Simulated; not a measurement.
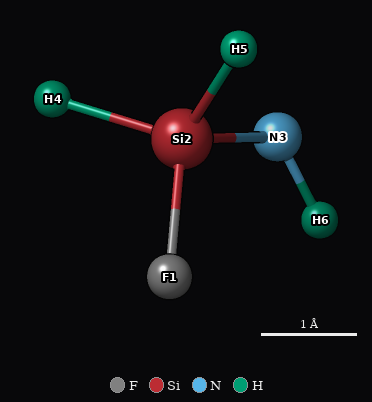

Fig. 1: The structure (ball-and-stick view, seen at a tilt; atoms are numbered from 1 in the order of the input).

## SiNH3F: single-point calculation

SiNH3F, multiplicity 2, computed with B3LYP/def2-SVP, UKS.

The geometry was optimised with PBE0/def2-SVP.

### Input file
```yaml
crystal:
  periodic: [false, false, false]
  atoms:
    - {symbol: F, position_ang: [-1.718053, 1.100475, -1.305058]}
    - {symbol: Si, position_ang: [-0.224055, 1.168777, -0.663218]}
    - {symbol: N, position_ang: [0.615281, -0.350342, -0.603525]}
    - {symbol: H, position_ang: [0.590023, 2.087877, -1.504040]}
    - {symbol: H, position_ang: [-0.353172, 1.655067, 0.737209]}
    - {symbol: H, position_ang: [0.139174, -1.184055, -0.965568]}
basis:
  gaussian: {orbitals: def2-SVP}
magnetization: {spin_polarized: true, initial_magnetization: 1}
hamiltonian: {xc: {name: B3LYP}}
```

Run as:
```bash
dft run run.yaml --threads 1 --pin off --max-ram 3480MiB --events-out events.jsonl --progress --plain --runs-dir runs
```

### The program's output
```
Functional definition: B3LYP
  name "B3LYP"
  parameter a0 = 0.2
  parameter ax = 0.72
  parameter ac = 0.81
  exchange = (1 - a0 - ax)*slater_x + ax*b88_x + a0*exact_x
  correlation = (1 - ac)*vwn_rpa_c + ac*lyp_c
591 factors; integrals over basis functions are off by at most 1.1e-3 eV
mean field evaluation 1: about -12122.3069 eV, gradient 3.7e1 eV
mean field evaluation 2: about -12111.8950 eV, gradient 5.9e1 eV
mean field evaluation 4: about -12127.9082 eV, gradient 4.4e0 eV
mean field evaluation 8: about -12128.0177 eV, gradient 2.1e-1 eV
mean field evaluation 16: about -12128.0181 eV, gradient 9.6e-5 eV
mean field -12128.01809928 eV, -445.6964444827 hartree, gradient 3.3e-5 eV, S^2 0.753461; 2 other end points of the search recorded, 0 dependent functions left out
reference -12128.01830161 eV, -445.6964519181 hartree; 17, 16 occupied and 44, 45 virtual orbitals, 591 factors
Total energy: -12128.01830161 eV, -445.6964519181 hartree
```

### Summary

- outcome: converged
- total energy: −445.696452 hartree
- basis functions: 61
- ⟨S²⟩: 0.753
- SCF solution under orbital rotations: stable
- hardware: 1 thread of Arm Neoverse V2, 24 GiB of memory available, shared host
- wall time: 2.5 s
- peak memory: 0.13 GiB
